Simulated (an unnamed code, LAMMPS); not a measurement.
# Liquid W at 5000 K (67 atoms): cheaper and dearer calculations compared, part 2 of 2

Aim: see how far forces and energy of liquid W at 5000 K (67 atoms) move when the settings change, and what each change costs. A setting counts as converged where the r.m.s. difference of forces stays under 1 % of the r.m.s. force.

unnamed code; Kohn-Sham DFT, PBE, PAW (set soft_2), plane waves.

The cell: 67 W. The network of bonds at the start is that of the classical potential that made the cell. The levels lack spin–orbit coupling.

So far. Step 4 (Cutoff 250 eV): Forces differ from the reference by 52 meV/Å r.m.s., 3.3 % of their size, over a tolerance of 1 %; the energy by +500 meV/atom and the pressure by +0.49 GPa. The setting is coarser than the default on purpose.

**5. Γ point alone**

Γ alone is the cheapest sampling; it is sound only if the cell is large enough.

Contents of input.yaml:

```yaml
crystal:
  lattice:
    - [10.68257, 0.0, 0.0]
    - [0.0, 10.68257, 0.0]
    - [0.0, 0.0, 10.68257]
  atoms:
    [... the 67 atom lines of step 3 ...]
kpoints:
  mp_grid: { grid: [1, 1, 1] }
hamiltonian:
  xc: pbe
scf:
  occupations: { method: cold, width: 0.15 }
output:
  forces: true
  stress: true
  populations: true
  dos:
    method: { smearing: { sigma: 0.15 } }
    de: 0.1
    projected: { site_lists: { W: [W] } }
  eigenvalues: true
```

The run is started by

```bash
dft run input.yaml --threads 4 --pin off --max-ram 8192MiB --backend cpu --events-out ev --progress --plain --runs-dir out
```

Numbers of over 12 decimals in the logs are rounded to 6 here.

Log:

```text
[...]
Crystal: 67 atoms, lattice volume = 1219.066 Å³
Basis set: ecut = 420 eV, 23847 PW (Γ), exchange–correlation on 144×144×144 points (8 copies of the dense FFT grid, shifted against one another)
Bands: 563, of which v1, the nominal top of the filled ones, is band 469 counted from 1 (468 counted from 0)
Symmetry: 1 space group operations
[...]
k-points: 1
[...]
SCF iter   1: F=—  HF=-695710.774378 eV  |F-HF|=—  |Δ(HF+E_count)|=         —  Δρ=1.07e-2  dr2=4.83e0  ethr=1.77e-3  ⟨swp⟩=4.0  Hψ=2069  notcnv=0
[...]
SCF iter   8: F=-695710.436685 eV  HF=-695710.436685 eV  |F-HF|=1.21e-8  |Δ(HF+E_count)|=   3.66e-8  S|Δr|=    0.00e0  Δρ=9.26e-7  dr2=2.17e-8  ethr=1.07e-11  ⟨swp⟩=10.0  Hψ=2159  notcnv=0
SCF 1 converged in 8 iterations: F = -695710.436685 eV  dr2 = 2.17e-8
[...]
SCF converged after 8 iterations
[...]
Free energy (F): -695710.436685 eV
[...]
Internal energy: -695710.516334 eV  (E = F + TS)
E sigma→0 (E₀):  -695710.463235 eV
Entropy (-TS):   0.079649 eV (1.189 meV/atom)
Fermi energy:    19.035690 eV
[...]
--- Forces (eV/Å), atoms counted from 1 ---
  atom   1  W      0.25614253    -0.61700864    -0.62065230
  atom   2  W     -0.81209058    -0.66714994    -1.40497032
  atom   3  W     -1.71301196    -2.81846497     1.75527350
  atom   4  W      0.24181648     0.50375374     0.97725234
  atom   5  W      0.64043379     1.76884701    -0.19836870
  atom   6  W     -0.89279409     4.13943210    -0.20462581
  atom   7  W      1.00127308     1.01529662     2.77445529
  atom   8  W      0.62685550     0.63230771    -2.73339869
  atom   9  W      3.47040854    -0.16033771    -0.36368634
  atom  10  W      2.83335476     2.68625883     1.44073449
  atom  11  W     -2.87672493     0.40629425     0.47718660
  atom  12  W     -2.21197306     1.22350843     1.62931995
  atom  13  W      1.82122756    -2.47075793    -0.76066853
  atom  14  W      1.38360609     2.17929430    -4.22112587
[...]
atom  66  W      0.97540853    -0.96255642     0.73972519
  atom  67  W     -3.37839046    -1.33004175    -1.54995536
  max |Σ_I F_I| component: 1.93e-5 eV/Å
--- Stress (GPa, compression-positive) ---
        2.472238       1.710986      -0.064362
        1.710986      -1.456071       0.458424
       -0.064362       0.458424      -5.489889
  P = ⅓ Tr σ = -1.4912 GPa (-14.912 kbar)
--- Band table (eV) ---
[...]
--- Löwdin populations: 67 sites ---
  site symbol       q [e]
     0      W     13.8371
     1      W     13.8715
     2      W     13.8683
[...]
66      W     13.9527
  spilling = 0.008147 (of n_electrons = 938.000000)
```

It took 25 s on 4 threads of Arm Neoverse V2, shared host; peak memory 1.9 GiB.

Forces differ from the reference by 231 meV/Å r.m.s., 14 % of their size, far over a tolerance of 1 %; the energy by +7.3 meV/atom and the pressure by -0.067 GPa. The setting is coarser than the default on purpose.

**6. Cutoff 300 eV**

A lower cutoff means fewer plane waves; the question is what that does to the forces. It goes from 420 to 300 eV.

Edit input.yaml of step 5 so:

```diff
@@ -8,3 +8,3 @@
 kpoints:
-  mp_grid: { grid: [1, 1, 1] }
+  mp_grid: { grid: [2, 2, 2] }
 hamiltonian:
@@ -22 +22,3 @@
   eigenvalues: true
+basis:
+  ecutwfc: "300 eV"
```

Log:

```text
[...]
Crystal: 67 atoms, lattice volume = 1219.066 Å³
Basis set: ecut = 300 eV, 14363 PW (Γ), exchange–correlation on 128×128×128 points (8 copies of the dense FFT grid, shifted against one another)
Bands: 563, of which v1, the nominal top of the filled ones, is band 469 counted from 1 (468 counted from 0)
Symmetry: 1 space group operations
[...]
k-points: 8
[...]
SCF iter   1: F=—  HF=-695708.466513 eV  |F-HF|=—  |Δ(HF+E_count)|=         —  Δρ=9.54e-3  dr2=4.04e0  ethr=1.77e-3  ⟨swp⟩=4.0  Hψ=16551  notcnv=0
[...]
SCF iter   8: F=-695708.199199 eV  HF=-695708.199199 eV  |F-HF|=7.22e-9  |Δ(HF+E_count)|=   2.08e-8  S|Δr|=    0.00e0  Δρ=7.07e-7  dr2=1.31e-8  ethr=1.07e-11  ⟨swp⟩=9.0  Hψ=13594  notcnv=0
SCF 1 converged in 8 iterations: F = -695708.199199 eV  dr2 = 1.31e-8
[...]
SCF converged after 8 iterations
[...]
Free energy (F): -695708.199199 eV
[...]
Internal energy: -695708.224641 eV  (E = F + TS)
E sigma→0 (E₀):  -695708.207680 eV
Entropy (-TS):   0.025442 eV (0.380 meV/atom)
Fermi energy:    19.018958 eV
[...]
--- Forces (eV/Å), atoms counted from 1 ---
  atom   1  W      0.08778342    -0.81931987    -0.81568712
  atom   2  W     -0.61618779    -0.61522008    -1.22447577
  atom   3  W     -1.57496367    -2.97398924     1.31118309
  atom   4  W     -0.05799409     0.86871775     1.17534914
  atom   5  W      0.81082802     1.89781909    -0.23805947
  atom   6  W     -0.58218424     4.53376580    -0.27094620
  atom   7  W      0.79651891     1.24155925     2.57824180
  atom   8  W      0.56888917     0.69016306    -2.84217407
  atom   9  W      3.66582691    -0.00130740    -0.62994604
  atom  10  W      2.68290425     2.24907178     1.36592833
  atom  11  W     -2.62849429     0.03341776     0.29885482
  atom  12  W     -1.54090803     1.68413182     1.41733250
  atom  13  W      2.23711488    -2.60959691    -0.85561209
  atom  14  W      1.23949249     2.14768774    -4.04805437
[...]
atom  66  W      0.62712907    -1.30065184     0.75935856
  atom  67  W     -3.43309446    -1.23721983    -2.06195632
  max |Σ_I F_I| component: 1.59e-5 eV/Å
--- Stress (GPa, compression-positive) ---
        2.628869       1.937447       0.204778
        1.937447      -1.504422       0.532444
        0.204778       0.532444      -5.054336
  P = ⅓ Tr σ = -1.3100 GPa (-13.100 kbar)
--- Band table (eV; the first three rows and the last of 8) ---
[...]
--- Löwdin populations: 67 sites ---
  site symbol       q [e]
     0      W     13.8461
     1      W     13.8604
     2      W     13.8929
[...]
66      W     13.9551
  spilling = 0.007966 (of n_electrons = 938.000000)
```

It took 3 min on 4 threads; peak memory 5 GiB.

Forces differ from the reference by 7.0 meV/Å r.m.s., 0.44 % of their size, within a tolerance of 1 %; the energy by +41 meV/atom and the pressure by +0.11 GPa. The setting is coarser than the default on purpose.

**7. Cost against change**

Each row is set against the plane-wave reference (Kohn-Sham DFT, PBE, PAW (set soft_2), plane waves; r.m.s. force component 1.60 eV/Å). Energies are set beside the reference only for runs with its functional, potentials and electron count. The program adds a Pulay correction for the finite basis to its stress, so pressure follows the cutoff otherwise than in a code without one. Times are for 4 threads of Arm Neoverse V2, shared host. The reference's time includes grids, which some other runs skip.

```csv
run,"Δ force, r.m.s. (meV/Å)",share of r.m.s. force (%),Δ energy (meV/atom),Δ pressure (GPa),cycles,time,host memory (GiB)
reference,-,-,-,-,8,5.3 min,6.4
cutoff 250 eV,52.2,3.27,500,0.494,8,2.3 min,5.8
Γ point alone,231,14.4,7.30,-0.067,8,25 s,1.9
cutoff 300 eV,6.97,0.436,40.7,0.114,8,3 min,5.0
```

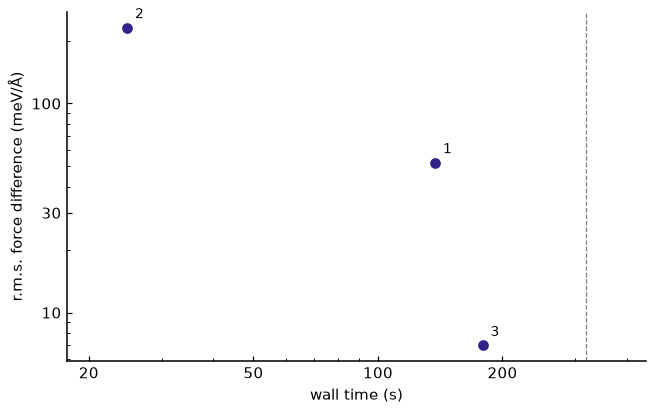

Force difference from the reference against wall time; the dashed line marks the reference's time. Points: 1 cutoff 250 eV; 2 Γ point alone; 3 cutoff 300 eV.

**8. The reference in detail**

With the settings judged, the reference run is read for its physics.

Length of the force by element:

| element | coordination | atoms | mean length of the force (eV/Å) | spread | least | most |
| --- | --- | --- | --- | --- | --- | --- |
| W | all | 67 | 2.49 | 1.20 | 0.436 | 5.83 |

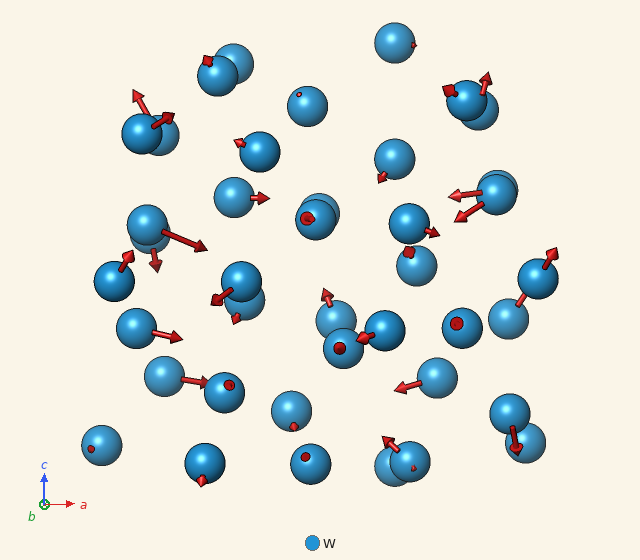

Forces as arrows; the longest in the cell is 5.83 eV/Å. Drawn is a slice 6 Å thick, seen along the normal of the ac plane.

States in the cell by windows of 1 eV, zero at the Fermi level; the larger projections on atomic orbitals stand beside the total:

| from (eV) | to (eV) | total | W d | W s |
| --- | --- | --- | --- | --- |
| -18 | -9 | 0.0 | 0.0 | 0.0 |
| -9 | -8 | 1.2 | 0.0 | 1.2 |
| -8 | -7 | 5.1 | 0.2 | 4.8 |
| -7 | -6 | 11.4 | 1.6 | 9.5 |
| -6 | -5 | 25.9 | 13.6 | 11.8 |
| -5 | -4 | 61.9 | 48.9 | 12.0 |
| -4 | -3 | 69.5 | 62.1 | 6.0 |
| -3 | -2 | 80.3 | 73.0 | 5.0 |
| -2 | -1 | 76.0 | 68.5 | 4.6 |
| -1 | 0 | 70.3 | 62.7 | 4.2 |
| 0 | 1 | 61.7 | 55.0 | 3.5 |
| 1 | 2 | 63.4 | 57.0 | 3.3 |

The stored curve holds about 402 of the 938 electrons; the rest, give or take the few that broadening carries across the Fermi level, lie in deeper levels below its range.

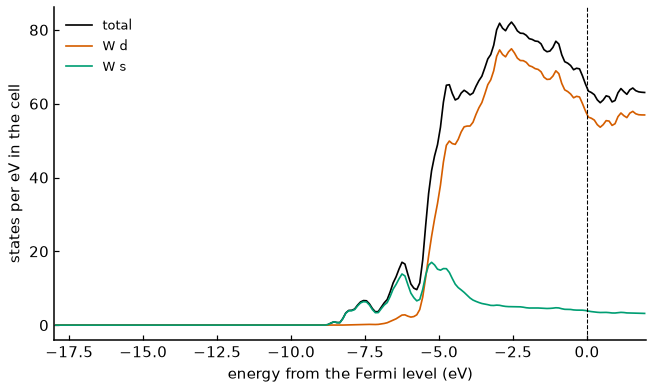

Total and projected density of states, with the broadening of the input.

The levels nearest the highest filled one (over half full), pooled over k-points and spins:

```csv
level less the highest filled one (eV),occupation
-0.0154,1.28
-0.0112,1.23
-0.0046,1.17
-0.0022,1.14
-0.002,1.14
0,1.12
0.0134,0.989
0.0143,0.98
0.0151,0.971
0.0157,0.965
0.0168,0.955
0.0229,0.896
```

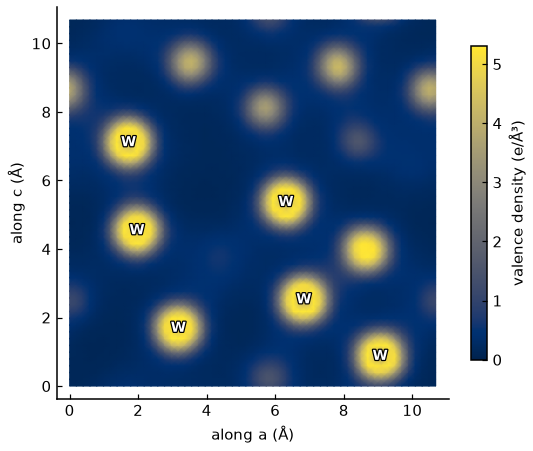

Valence density in the ac plane at fractional y = 0.591, with atoms of W within 0.2 Å of it. It is the smooth field of the valence electrons, not physical close to the nuclei. The map starts off the cell's origin, so that atoms lie inside it.

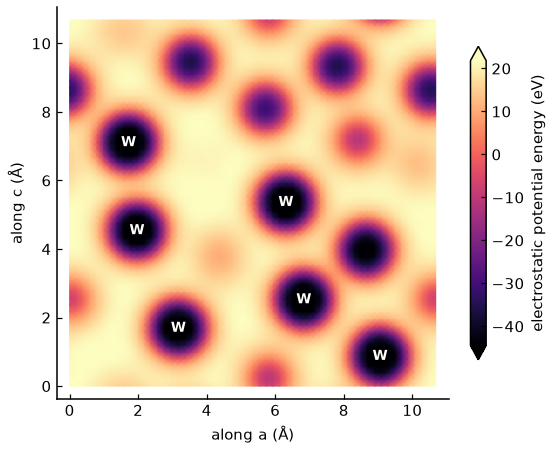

Electrostatic potential energy in the ac plane at fractional y = 0.591, with atoms of W within 0.2 Å of it. With pseudopotentials it is smooth inside the atoms' cores, unlike the true potential. The map starts off the cell's origin, so that atoms lie inside it.

Within 0.4 eV of the Fermi level the largest share is W d (93 % of the projected weight).

**9. Local order**

These statistics describe the geometry on which the runs were made.

Density 16.8 g/cm³, 18.20 Å³ an atom.

Pair distribution function in bins of 0.2 Å:

```
r (Å)  total
 2.20   0.04
 2.40   0.73
 2.60   2.35
 2.80   2.01
 3.00   1.94
 3.20   1.31
 3.40   1.03
 3.60   0.62
 3.80   0.60
 4.00   0.53
 4.20   0.65
 4.40   0.74
 4.60   1.11
 4.80   1.08
 5.00   1.27
 5.20   1.34
```

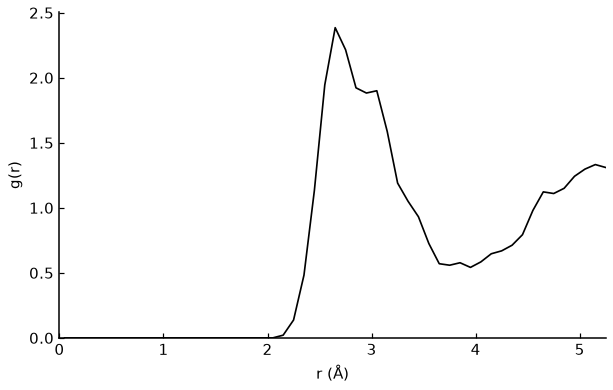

Pair distribution functions, lightly smoothed.

The first maximum of g(r) stands at about 2.7 Å.

A closer look about W18, which bears the longest force: 12 atoms, nearest first, numbered in the order of the input, with positions taken from that point.

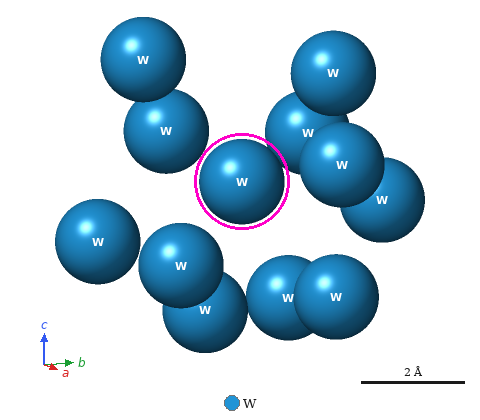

The atoms of the table, within 3.4 Å (arrows a, b, c point along x, y, z); some may hide others; the central atom is ringed.

| atom | x | y | z | distance (Å) | Fx | Fy | Fz (eV/Å) |
| --- | --- | --- | --- | --- | --- | --- | --- |
| W18 | 0.00 | 0.00 | 0.00 | 0.00 | 5.27 | 0.92 | -2.31 |
| W67 | -1.94 | -0.85 | 0.79 | 2.26 | -3.43 | -1.24 | -2.05 |
| W55 | -0.32 | -0.65 | -2.55 | 2.65 | 3.47 | -1.22 | -0.77 |
| W34 | 2.28 | 1.24 | 0.57 | 2.65 | 2.23 | -0.65 | -0.02 |
| W29 | -1.71 | 2.01 | 0.64 | 2.72 | -3.95 | -0.94 | -0.43 |
| W36 | 0.42 | 1.76 | 2.11 | 2.77 | -1.99 | 0.92 | 3.58 |
| W8 | 0.27 | 2.83 | -0.47 | 2.88 | 0.57 | 0.69 | -2.83 |
| W60 | -1.02 | -2.63 | -1.19 | 3.06 | 1.24 | -2.23 | 2.56 |
| W10 | -0.27 | -1.96 | 2.47 | 3.16 | 2.66 | 2.24 | 1.36 |
| W65 | 2.23 | -2.11 | -1.26 | 3.31 | -2.21 | 2.51 | -2.03 |
| W47 | -1.47 | 1.52 | -2.56 | 3.32 | 2.14 | 1.38 | 2.91 |
| W2 | 2.52 | 1.02 | -2.00 | 3.38 | -0.62 | -0.62 | -1.21 |

**10. Results**

- free energy per atom: -10383.7452 eV/atom
- pressure: -1.424 GPa
- r.m.s. force component: 1.598 eV/Å
- wall time of the 4 DFT runs: 11 min

What this shows: No finished run tests a higher cutoff or a denser k-mesh on its own, so convergence there is open, and in a cell without a clear gap sampling can be the largest error. Of the numerical variants, cutoff 300 eV (0.44 %) stays within 1 % of the reference; cutoff 250 eV (3.3 %) and Γ point alone (14 %) lie over 1 %.

76 levels are partly filled, by over 2 % (on the run's k-points), as in a metal.

Caveats: The force components of 1.6 eV/Å r.m.s. come partly from thermal motion and partly from the difference between the classical potential and DFT. The stress is far from hydrostatic: its diagonal is 2.5, -1.6, -5.1 GPa, compression counted positive. The pressure of a single frame lacks the kinetic term.

[Logs are printed without paths, hosts, clocks, repeated set-up lines and the standing remarks that a program may print on its own settings, such as how far it seeks lower states.]

[Hosts, paths, dates, database ids (printed as entryN), source tags and the programs' standing remarks are cut or masked in the printed files.]
